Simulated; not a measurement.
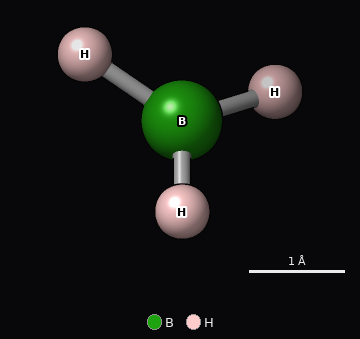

*The input geometry (ball-and-stick view, seen at a tilt).*

Bond lengths as drawn: B–H 1.11 to 1.24 Å.

## Run report: BH3, molecular dynamics (part 1 of 5)

System: BH3.
Method: RKS PBE0-D4/def2-TZVP.

It belongs to a series of runs on one base structure; here: dynamics from the last frame of an earlier run.

**The input**
```yaml
crystal:
  periodic: [false, false, false]
  atoms:
    - { symbol: B, position_ang: [0.093749, 0.080499, 0.044241] }
    - { symbol: H, position_ang: [0.115595, 0.315875, 1.259851] }
    - { symbol: H, position_ang: [1.039355, -0.353345, -0.580296] }
    - { symbol: H, position_ang: [-0.859729, 0.27699, -0.495077] }
basis:
  gaussian: { orbitals: def2-TZVP }
hamiltonian:
  xc: pbe0
  dispersion: d4
md:
  timestep: 0.5
  n_steps: 150
  ensemble: nve
  temperature: 300.0
  initial_velocities: maxwell_boltzmann
  seed: 188688
  masses: [{ species: H, mass: 2.014 }]
```

Machine: 1 thread of Arm Neoverse V2, 24 GiB of memory available, shared host.

Launched with:
```bash
dft run input.yaml --threads 1 --pin off --max-ram 2048MiB --backend cpu --events-out ev --progress --plain --runs-dir out
```

**The program's output**
```
Engine: dft, aarch64-unknown-linux-gnu
Functional definition: PBE0
  parameter a = 0.25
  parameter kappa = 0.804
  parameter beta = 0.06672455060314922
  exchange = (1 - a)*pbe_x(kappa = kappa, mu = beta*pi^2/3) + a*exact_x
  correlation = pbe_c(beta = beta)
301 factors; their error is unknown
mean field evaluation 1: about -722.0680 eV, gradient 1.4e1 eV
mean field evaluation 2: about -722.5427 eV, gradient 8.3e0 eV
mean field evaluation 4: about -722.7695 eV, gradient 3.3e-2 eV
mean field evaluation 8: about -722.7639 eV, gradient 1.5e-3 eV
mean field -722.76385171 eV, -26.5610816434 hartree, gradient 1.3e-5 eV, S^2 0.000000; 0 other end points of the search recorded, 0 dependent functions left out
the calculation of the forces begins
reference -722.76387705 eV, -26.5610825747 hartree; 4, 4 occupied and 45, 45 virtual orbitals, 301 factors
md step     0: t =     0.00 fs  T =   300.0 K  F+E_penalty+E_count = -722.77738897 eV  E_kin = 0.077556 eV  conserved = -722.69983297 eV  (19 SCF iters)
these checks for a lower state are left out or cut short: starts, cluster_reference, orbital_swaps, neighbouring_geometries, increment
301 factors; their error is unknown
mean field evaluation 16: about -722.7802 eV, gradient 6.9e-4 eV
mean field -722.78016144 eV, -26.5616810148 hartree, gradient 9.0e-6 eV, S^2 0.000000; 0 other end points of the search recorded, 0 dependent functions left out
the calculation of the forces begins
reference -722.78018677 eV, -26.5616819458 hartree; 4, 4 occupied and 45, 45 virtual orbitals, 301 factors
md step     1: t =     0.50 fs  T =   362.3 K  F+E_penalty+E_count = -722.79369520 eV  E_kin = 0.093658 eV  conserved = -722.70003713 eV  (22 SCF iters)
[... from here on the SCF iterations and repeated set-up lines of each step are left out, up to the last step ...]
md step     2: t =     1.00 fs  T =   433.7 K  F+E_penalty+E_count = -722.81239737 eV  E_kin = 0.112110 eV  conserved = -722.70028784 eV  (22 SCF iters)
md step     3: t =     1.50 fs  T =   499.3 K  F+E_penalty+E_count = -722.82960409 eV  E_kin = 0.129080 eV  conserved = -722.70052366 eV  (22 SCF iters)
md step     4: t =     2.00 fs  T =   545.2 K  F+E_penalty+E_count = -722.84164031 eV  E_kin = 0.140952 eV  conserved = -722.70068792 eV  (23 SCF iters)
md step     5: t =     2.50 fs  T =   561.6 K  F+E_penalty+E_count = -722.84592150 eV  E_kin = 0.145178 eV  conserved = -722.70074340 eV  (22 SCF iters)
md step     6: t =     3.00 fs  T =   544.8 K  F+E_penalty+E_count = -722.84153319 eV  E_kin = 0.140853 eV  conserved = -722.70068001 eV  (22 SCF iters)
md step     7: t =     3.50 fs  T =   498.5 K  F+E_penalty+E_count = -722.82939444 eV  E_kin = 0.128879 eV  conserved = -722.70051529 eV  (22 SCF iters)
md step     8: t =     4.00 fs  T =   432.1 K  F+E_penalty+E_count = -722.81199310 eV  E_kin = 0.111704 eV  conserved = -722.70028929 eV  (23 SCF iters)
md step     9: t =     4.50 fs  T =   358.6 K  F+E_penalty+E_count = -722.79277184 eV  E_kin = 0.092717 eV  conserved = -722.70005472 eV  (23 SCF iters)
md step    10: t =     5.00 fs  T =   291.9 K  F+E_penalty+E_count = -722.77531755 eV  E_kin = 0.075454 eV  conserved = -722.69986385 eV  (23 SCF iters)
md step    11: t =     5.50 fs  T =   242.9 K  F+E_penalty+E_count = -722.76255708 eV  E_kin = 0.062802 eV  conserved = -722.69975468 eV  (24 SCF iters)
md step    12: t =     6.00 fs  T =   218.3 K  F+E_penalty+E_count = -722.75616980 eV  E_kin = 0.056429 eV  conserved = -722.69974091 eV  (25 SCF iters)
md step    13: t =     6.50 fs  T =   218.8 K  F+E_penalty+E_count = -722.75636907 eV  E_kin = 0.056559 eV  conserved = -722.69980963 eV  (25 SCF iters)
md step    14: t =     7.00 fs  T =   240.4 K  F+E_penalty+E_count = -722.76208685 eV  E_kin = 0.062159 eV  conserved = -722.69992820 eV  (25 SCF iters)
md step    15: t =     7.50 fs  T =   276.2 K  F+E_penalty+E_count = -722.77146188 eV  E_kin = 0.071405 eV  conserved = -722.70005682 eV  (24 SCF iters)
md step    16: t =     8.00 fs  T =   318.3 K  F+E_penalty+E_count = -722.78244297 eV  E_kin = 0.082281 eV  conserved = -722.70016170 eV  (19 SCF iters)
md step    17: t =     8.50 fs  T =   360.1 K  F+E_penalty+E_count = -722.79330979 eV  E_kin = 0.093086 eV  conserved = -722.70022391 eV  (23 SCF iters)
md step    18: t =     9.00 fs  T =   397.4 K  F+E_penalty+E_count = -722.80297472 eV  E_kin = 0.102733 eV  conserved = -722.70024194 eV  (23 SCF iters)
md step    19: t =     9.50 fs  T =   428.6 K  F+E_penalty+E_count = -722.81102247 eV  E_kin = 0.110794 eV  conserved = -722.70022875 eV  (23 SCF iters)
md step    20: t =    10.00 fs  T =   453.8 K  F+E_penalty+E_count = -722.81752969 eV  E_kin = 0.117325 eV  conserved = -722.70020513 eV  (23 SCF iters)
md step    21: t =    10.50 fs  T =   474.1 K  F+E_penalty+E_count = -722.82276163 eV  E_kin = 0.122570 eV  conserved = -722.70019203 eV  (23 SCF iters)
md step    22: t =    11.00 fs  T =   489.9 K  F+E_penalty+E_count = -722.82686302 eV  E_kin = 0.126659 eV  conserved = -722.70020369 eV  (23 SCF iters)
md step    23: t =    11.50 fs  T =   500.6 K  F+E_penalty+E_count = -722.82964837 eV  E_kin = 0.129405 eV  conserved = -722.70024291 eV  (23 SCF iters)
md step    24: t =    12.00 fs  T =   503.9 K  F+E_penalty+E_count = -722.83056272 eV  E_kin = 0.130263 eV  conserved = -722.70029965 eV  (23 SCF iters)
md step    25: t =    12.50 fs  T =   497.0 K  F+E_penalty+E_count = -722.82883478 eV  E_kin = 0.128482 eV  conserved = -722.70035305 eV  (23 SCF iters)
md step    26: t =    13.00 fs  T =   477.4 K  F+E_penalty+E_count = -722.82379004 eV  E_kin = 0.123413 eV  conserved = -722.70037693 eV  (23 SCF iters)
md step    27: t =    13.50 fs  T =   444.4 K  F+E_penalty+E_count = -722.81523872 eV  E_kin = 0.114891 eV  conserved = -722.70034794 eV  (23 SCF iters)
md step    28: t =    14.00 fs  T =   400.6 K  F+E_penalty+E_count = -722.80381383 eV  E_kin = 0.103559 eV  conserved = -722.70025476 eV  (23 SCF iters)
md step    29: t =    14.50 fs  T =   352.1 K  F+E_penalty+E_count = -722.79112099 eV  E_kin = 0.091015 eV  conserved = -722.70010573 eV  (24 SCF iters)
md step    30: t =    15.00 fs  T =   308.1 K  F+E_penalty+E_count = -722.77958818 eV  E_kin = 0.079657 eV  conserved = -722.69993151 eV  (24 SCF iters)
md step    31: t =    15.50 fs  T =   279.3 K  F+E_penalty+E_count = -722.77198179 eV  E_kin = 0.072202 eV  conserved = -722.69977981 eV  (24 SCF iters)
md step    32: t =    16.00 fs  T =   274.5 K  F+E_penalty+E_count = -722.77067490 eV  E_kin = 0.070973 eV  conserved = -722.69970159 eV  (24 SCF iters)
md step    33: t =    16.50 fs  T =   298.4 K  F+E_penalty+E_count = -722.77687776 eV  E_kin = 0.077145 eV  conserved = -722.69973274 eV  (19 SCF iters)
md step    34: t =    17.00 fs  T =   349.0 K  F+E_penalty+E_count = -722.79010328 eV  E_kin = 0.090224 eV  conserved = -722.69987916 eV  (24 SCF iters)
md step    35: t =    17.50 fs  T =   417.7 K  F+E_penalty+E_count = -722.80808887 eV  E_kin = 0.107977 eV  conserved = -722.70011221 eV  (23 SCF iters)
md step    36: t =    18.00 fs  T =   490.7 K  F+E_penalty+E_count = -722.82723898 eV  E_kin = 0.126862 eV  conserved = -722.70037725 eV  (23 SCF iters)
md step    37: t =    18.50 fs  T =   552.6 K  F+E_penalty+E_count = -722.84346277 eV  E_kin = 0.142852 eV  conserved = -722.70061043 eV  (22 SCF iters)
md step    38: t =    19.00 fs  T =   589.5 K  F+E_penalty+E_count = -722.85315491 eV  E_kin = 0.152398 eV  conserved = -722.70075664 eV  (22 SCF iters)
md step    39: t =    19.50 fs  T =   592.9 K  F+E_penalty+E_count = -722.85404699 eV  E_kin = 0.153264 eV  conserved = -722.70078270 eV  (22 SCF iters)
md step    40: t =    20.00 fs  T =   561.0 K  F+E_penalty+E_count = -722.84572408 eV  E_kin = 0.145040 eV  conserved = -722.70068389 eV  (22 SCF iters)
md step    41: t =    20.50 fs  T =   499.8 K  F+E_penalty+E_count = -722.82970076 eV  E_kin = 0.129216 eV  conserved = -722.70048427 eV  (22 SCF iters)
md step    42: t =    21.00 fs  T =   420.9 K  F+E_penalty+E_count = -722.80905052 eV  E_kin = 0.108819 eV  conserved = -722.70023118 eV  (22 SCF iters)
md step    43: t =    21.50 fs  T =   339.2 K  F+E_penalty+E_count = -722.78767533 eV  E_kin = 0.087691 eV  conserved = -722.69998406 eV  (22 SCF iters)
md step    44: t =    22.00 fs  T =   269.2 K  F+E_penalty+E_count = -722.76939085 eV  E_kin = 0.069592 eV  conserved = -722.69979872 eV  (23 SCF iters)
md step    45: t =    22.50 fs  T =   221.9 K  F+E_penalty+E_count = -722.75706803 eV  E_kin = 0.057357 eV  conserved = -722.69971127 eV  (23 SCF iters)
md step    46: t =    23.00 fs  T =   202.5 K  F+E_penalty+E_count = -722.75207393 eV  E_kin = 0.052346 eV  conserved = -722.69972796 eV  (24 SCF iters)
md step    47: t =    23.50 fs  T =   210.2 K  F+E_penalty+E_count = -722.75416395 eV  E_kin = 0.054338 eV  conserved = -722.69982575 eV  (24 SCF iters)
md step    48: t =    24.00 fs  T =   239.3 K  F+E_penalty+E_count = -722.76181780 eV  E_kin = 0.061854 eV  conserved = -722.69996358 eV  (24 SCF iters)
md step    49: t =    24.50 fs  T =   281.4 K  F+E_penalty+E_count = -722.77285393 eV  E_kin = 0.072755 eV  conserved = -722.70009868 eV  (24 SCF iters)
md step    50: t =    25.00 fs  T =   328.3 K  F+E_penalty+E_count = -722.78508030 eV  E_kin = 0.084880 eV  conserved = -722.70020057 eV  (19 SCF iters)
md step    51: t =    25.50 fs  T =   373.3 K  F+E_penalty+E_count = -722.79677077 eV  E_kin = 0.096513 eV  conserved = -722.70025771 eV  (23 SCF iters)
md step    52: t =    26.00 fs  T =   412.3 K  F+E_penalty+E_count = -722.80686237 eV  E_kin = 0.106586 eV  conserved = -722.70027613 eV  (22 SCF iters)
md step    53: t =    26.50 fs  T =   443.4 K  F+E_penalty+E_count = -722.81488813 eV  E_kin = 0.114616 eV  conserved = -722.70027255 eV  (22 SCF iters)
md step    54: t =    27.00 fs  T =   466.0 K  F+E_penalty+E_count = -722.82074387 eV  E_kin = 0.120478 eV  conserved = -722.70026577 eV  (22 SCF iters)
md step    55: t =    27.50 fs  T =   480.2 K  F+E_penalty+E_count = -722.82441787 eV  E_kin = 0.124149 eV  conserved = -722.70026922 eV  (22 SCF iters)
md step    56: t =    28.00 fs  T =   485.5 K  F+E_penalty+E_count = -722.82579568 eV  E_kin = 0.125509 eV  conserved = -722.70028647 eV  (22 SCF iters)
md step    57: t =    28.50 fs  T =   480.8 K  F+E_penalty+E_count = -722.82460859 eV  E_kin = 0.124298 eV  conserved = -722.70031051 eV  (22 SCF iters)
md step    58: t =    29.00 fs  T =   465.0 K  F+E_penalty+E_count = -722.82053879 eV  E_kin = 0.120213 eV  conserved = -722.70032611 eV  (23 SCF iters)
md step    59: t =    29.50 fs  T =   437.6 K  F+E_penalty+E_count = -722.81344469 eV  E_kin = 0.113130 eV  conserved = -722.70031484 eV  (23 SCF iters)
md step    60: t =    30.00 fs  T =   399.8 K  F+E_penalty+E_count = -722.80363018 eV  E_kin = 0.103369 eV  conserved = -722.70026160 eV  (23 SCF iters)
md step    61: t =    30.50 fs  T =   355.5 K  F+E_penalty+E_count = -722.79205872 eV  E_kin = 0.091897 eV  conserved = -722.70016123 eV  (24 SCF iters)
md step    62: t =    31.00 fs  T =   311.0 K  F+E_penalty+E_count = -722.78041179 eV  E_kin = 0.080388 eV  conserved = -722.70002368 eV  (24 SCF iters)
md step    63: t =    31.50 fs  T =   274.8 K  F+E_penalty+E_count = -722.77091765 eV  E_kin = 0.071043 eV  conserved = -722.69987513 eV  (24 SCF iters)
md step    64: t =    32.00 fs  T =   256.0 K  F+E_penalty+E_count = -722.76593710 eV  E_kin = 0.066184 eV  conserved = -722.69975355 eV  (24 SCF iters)
md step    65: t =    32.50 fs  T =   261.8 K  F+E_penalty+E_count = -722.76737819 eV  E_kin = 0.067680 eV  conserved = -722.69969847 eV  (24 SCF iters)
md step    66: t =    33.00 fs  T =   295.4 K  F+E_penalty+E_count = -722.77609705 eV  E_kin = 0.076359 eV  conserved = -722.69973767 eV  (24 SCF iters)
md step    67: t =    33.50 fs  T =   354.4 K  F+E_penalty+E_count = -722.79148322 eV  E_kin = 0.091607 eV  conserved = -722.69987616 eV  (19 SCF iters)
md step    68: t =    34.00 fs  T =   430.5 K  F+E_penalty+E_count = -722.81139384 eV  E_kin = 0.111302 eV  conserved = -722.70009227 eV  (23 SCF iters)
md step    69: t =    34.50 fs  T =   511.2 K  F+E_penalty+E_count = -722.83249302 eV  E_kin = 0.132150 eV  conserved = -722.70034272 eV  (22 SCF iters)
md step    70: t =    35.00 fs  T =   581.6 K  F+E_penalty+E_count = -722.85092105 eV  E_kin = 0.150347 eV  conserved = -722.70057405 eV  (22 SCF iters)
md step    71: t =    35.50 fs  T =   628.1 K  F+E_penalty+E_count = -722.86311988 eV  E_kin = 0.162384 eV  conserved = -722.70073590 eV  (22 SCF iters)
md step    72: t =    36.00 fs  T =   641.4 K  F+E_penalty+E_count = -722.86661200 eV  E_kin = 0.165820 eV  conserved = -722.70079232 eV  (22 SCF iters)
md step    73: t =    36.50 fs  T =   618.2 K  F+E_penalty+E_count = -722.86055602 eV  E_kin = 0.159827 eV  conserved = -722.70072943 eV  (22 SCF iters)
md step    74: t =    37.00 fs  T =   562.4 K  F+E_penalty+E_count = -722.84595773 eV  E_kin = 0.145398 eV  conserved = -722.70055925 eV  (22 SCF iters)
md step    75: t =    37.50 fs  T =   484.1 K  F+E_penalty+E_count = -722.82547865 eV  E_kin = 0.125160 eV  conserved = -722.70031874 eV  (23 SCF iters)
md step    76: t =    38.00 fs  T =   397.6 K  F+E_penalty+E_count = -722.80286003 eV  E_kin = 0.102797 eV  conserved = -722.70006295 eV  (23 SCF iters)
md step    77: t =    38.50 fs  T =   318.1 K  F+E_penalty+E_count = -722.78207400 eV  E_kin = 0.082223 eV  conserved = -722.69985132 eV  (23 SCF iters)
md step    78: t =    39.00 fs  T =   257.9 K  F+E_penalty+E_count = -722.76641216 eV  E_kin = 0.066682 eV  conserved = -722.69973015 eV  (24 SCF iters)
md step    79: t =    39.50 fs  T =   224.6 K  F+E_penalty+E_count = -722.75777622 eV  E_kin = 0.058059 eV  conserved = -722.69971769 eV  (24 SCF iters)
md step    80: t =    40.00 fs  T =   218.9 K  F+E_penalty+E_count = -722.75639295 eV  E_kin = 0.056594 eV  conserved = -722.69979905 eV  (23 SCF iters)
md step    81: t =    40.50 fs  T =   236.3 K  F+E_penalty+E_count = -722.76102750 eV  E_kin = 0.061093 eV  conserved = -722.69993424 eV  (24 SCF iters)
md step    82: t =    41.00 fs  T =   268.8 K  F+E_penalty+E_count = -722.76957777 eV  E_kin = 0.069503 eV  conserved = -722.70007526 eV  (25 SCF iters)
md step    83: t =    41.50 fs  T =   308.0 K  F+E_penalty+E_count = -722.77979790 eV  E_kin = 0.079614 eV  conserved = -722.70018393 eV  (24 SCF iters)
md step    84: t =    42.00 fs  T =   346.8 K  F+E_penalty+E_count = -722.78988565 eV  E_kin = 0.089643 eV  conserved = -722.70024278 eV  (19 SCF iters)
md step    85: t =    42.50 fs  T =   381.1 K  F+E_penalty+E_count = -722.79876611 eV  E_kin = 0.098510 eV  conserved = -722.70025629 eV  (23 SCF iters)
md step    86: t =    43.00 fs  T =   409.3 K  F+E_penalty+E_count = -722.80604810 eV  E_kin = 0.105804 eV  conserved = -722.70024399 eV  (23 SCF iters)
md step    87: t =    43.50 fs  T =   431.4 K  F+E_penalty+E_count = -722.81175053 eV  E_kin = 0.111521 eV  conserved = -722.70022986 eV  (23 SCF iters)
md step    88: t =    44.00 fs  T =   447.6 K  F+E_penalty+E_count = -722.81595621 eV  E_kin = 0.115724 eV  conserved = -722.70023213 eV  (23 SCF iters)
md step    89: t =    44.50 fs  T =   457.6 K  F+E_penalty+E_count = -722.81854521 eV  E_kin = 0.118288 eV  conserved = -722.70025694 eV  (23 SCF iters)
md step    90: t =    45.00 fs  T =   459.6 K  F+E_penalty+E_count = -722.81910525 eV  E_kin = 0.118808 eV  conserved = -722.70029689 eV  (24 SCF iters)
md step    91: t =    45.50 fs  T =   451.4 K  F+E_penalty+E_count = -722.81704281 eV  E_kin = 0.116709 eV  conserved = -722.70033407 eV  (23 SCF iters)
md step    92: t =    46.00 fs  T =   431.3 K  F+E_penalty+E_count = -722.81184975 eV  E_kin = 0.111503 eV  conserved = -722.70034628 eV  (23 SCF iters)
md step    93: t =    46.50 fs  T =   398.9 K  F+E_penalty+E_count = -722.80343245 eV  E_kin = 0.103118 eV  conserved = -722.70031439 eV  (23 SCF iters)
md step    94: t =    47.00 fs  T =   356.5 K  F+E_penalty+E_count = -722.79239081 eV  E_kin = 0.092161 eV  conserved = -722.70022942 eV  (23 SCF iters)
md step    95: t =    47.50 fs  T =   309.6 K  F+E_penalty+E_count = -722.78013991 eV  E_kin = 0.080042 eV  conserved = -722.70009754 eV  (23 SCF iters)
md step    96: t =    48.00 fs  T =   266.4 K  F+E_penalty+E_count = -722.76879949 eV  E_kin = 0.068858 eV  conserved = -722.69994145 eV  (24 SCF iters)
md step    97: t =    48.50 fs  T =   236.1 K  F+E_penalty+E_count = -722.76083402 eV  E_kin = 0.061037 eV  conserved = -722.69979669 eV  (24 SCF iters)
md step    98: t =    49.00 fs  T =   227.4 K  F+E_penalty+E_count = -722.75850297 eV  E_kin = 0.058800 eV  conserved = -722.69970281 eV  (24 SCF iters)
md step    99: t =    49.50 fs  T =   245.9 K  F+E_penalty+E_count = -722.76325720 eV  E_kin = 0.063566 eV  conserved = -722.69969138 eV  (24 SCF iters)
md step   100: t =    50.00 fs  T =   292.0 K  F+E_penalty+E_count = -722.77526187 eV  E_kin = 0.075487 eV  conserved = -722.69977527 eV  (23 SCF iters)
md step   101: t =    50.50 fs  T =   360.8 K  F+E_penalty+E_count = -722.79320635 eV  E_kin = 0.093263 eV  conserved = -722.69994354 eV  (19 SCF iters)
md step   102: t =    51.00 fs  T =   442.2 K  F+E_penalty+E_count = -722.81447746 eV  E_kin = 0.114313 eV  conserved = -722.70016403 eV  (22 SCF iters)
md step   103: t =    51.50 fs  T =   523.2 K  F+E_penalty+E_count = -722.83565638 eV  E_kin = 0.135264 eV  conserved = -722.70039236 eV  (22 SCF iters)
md step   104: t =    52.00 fs  T =   590.4 K  F+E_penalty+E_count = -722.85320598 eV  E_kin = 0.152623 eV  conserved = -722.70058297 eV  (22 SCF iters)
md step   105: t =    52.50 fs  T =   632.4 K  F+E_penalty+E_count = -722.86417851 eV  E_kin = 0.163480 eV  conserved = -722.70069898 eV  (22 SCF iters)
md step   106: t =    53.00 fs  T =   642.4 K  F+E_penalty+E_count = -722.86679154 eV  E_kin = 0.166073 eV  conserved = -722.70071876 eV  (22 SCF iters)
md step   107: t =    53.50 fs  T =   619.4 K  F+E_penalty+E_count = -722.86076568 eV  E_kin = 0.160126 eV  conserved = -722.70063958 eV  (22 SCF iters)
md step   108: t =    54.00 fs  T =   568.2 K  F+E_penalty+E_count = -722.84736557 eV  E_kin = 0.146887 eV  conserved = -722.70047854 eV  (22 SCF iters)
md step   109: t =    54.50 fs  T =   498.5 K  F+E_penalty+E_count = -722.82913041 eV  E_kin = 0.128860 eV  conserved = -722.70027026 eV  (22 SCF iters)
md step   110: t =    55.00 fs  T =   422.7 K  F+E_penalty+E_count = -722.80933326 eV  E_kin = 0.109273 eV  conserved = -722.70006033 eV  (22 SCF iters)
md step   111: t =    55.50 fs  T =   353.5 K  F+E_penalty+E_count = -722.79127482 eV  E_kin = 0.091381 eV  conserved = -722.69989414 eV  (23 SCF iters)
md step   112: t =    56.00 fs  T =   300.9 K  F+E_penalty+E_count = -722.77758403 eV  E_kin = 0.077780 eV  conserved = -722.69980364 eV  (24 SCF iters)
md step   113: t =    56.50 fs  T =   270.5 K  F+E_penalty+E_count = -722.76972408 eV  E_kin = 0.069927 eV  conserved = -722.69979755 eV  (24 SCF iters)
md step   114: t =    57.00 fs  T =   263.0 K  F+E_penalty+E_count = -722.76784984 eV  E_kin = 0.067990 eV  conserved = -722.69985988 eV  (24 SCF iters)
md step   115: t =    57.50 fs  T =   274.9 K  F+E_penalty+E_count = -722.77103760 eV  E_kin = 0.071079 eV  conserved = -722.69995834 eV  (24 SCF iters)
md step   116: t =    58.00 fs  T =   300.6 K  F+E_penalty+E_count = -722.77776326 eV  E_kin = 0.077705 eV  conserved = -722.70005858 eV  (23 SCF iters)
md step   117: t =    58.50 fs  T =   333.8 K  F+E_penalty+E_count = -722.78641992 eV  E_kin = 0.086283 eV  conserved = -722.70013725 eV  (22 SCF iters)
md step   118: t =    59.00 fs  T =   369.4 K  F+E_penalty+E_count = -722.79568016 eV  E_kin = 0.095492 eV  conserved = -722.70018824 eV  (19 SCF iters)
md step   119: t =    59.50 fs  T =   403.8 K  F+E_penalty+E_count = -722.80460722 eV  E_kin = 0.104387 eV  conserved = -722.70022047 eV  (22 SCF iters)
md step   120: t =    60.00 fs  T =   434.4 K  F+E_penalty+E_count = -722.81254424 eV  E_kin = 0.112295 eV  conserved = -722.70024952 eV  (22 SCF iters)
md step   121: t =    60.50 fs  T =   458.8 K  F+E_penalty+E_count = -722.81890193 eV  E_kin = 0.118614 eV  conserved = -722.70028772 eV  (22 SCF iters)
md step   122: t =    61.00 fs  T =   474.4 K  F+E_penalty+E_count = -722.82298976 eV  E_kin = 0.122653 eV  conserved = -722.70033712 eV  (22 SCF iters)
md step   123: t =    61.50 fs  T =   478.1 K  F+E_penalty+E_count = -722.82399596 eV  E_kin = 0.123608 eV  conserved = -722.70038752 eV  (22 SCF iters)
md step   124: t =    62.00 fs  T =   467.0 K  F+E_penalty+E_count = -722.82114575 eV  E_kin = 0.120726 eV  conserved = -722.70041971 eV  (23 SCF iters)
md step   125: t =    62.50 fs  T =   439.3 K  F+E_penalty+E_count = -722.81398938 eV  E_kin = 0.113577 eV  conserved = -722.70041237 eV  (23 SCF iters)
md step   126: t =    63.00 fs  T =   396.0 K  F+E_penalty+E_count = -722.80271772 eV  E_kin = 0.102368 eV  conserved = -722.70034996 eV  (23 SCF iters)
md step   127: t =    63.50 fs  T =   341.0 K  F+E_penalty+E_count = -722.78838542 eV  E_kin = 0.088156 eV  conserved = -722.70022966 eV  (23 SCF iters)
```

The PBE0-D4/def2-TZVP dynamics run behind this (4 atoms in its input) took 55 s on one thread of Arm Neoverse V2. The machine was shared with other jobs. The program was a development build.
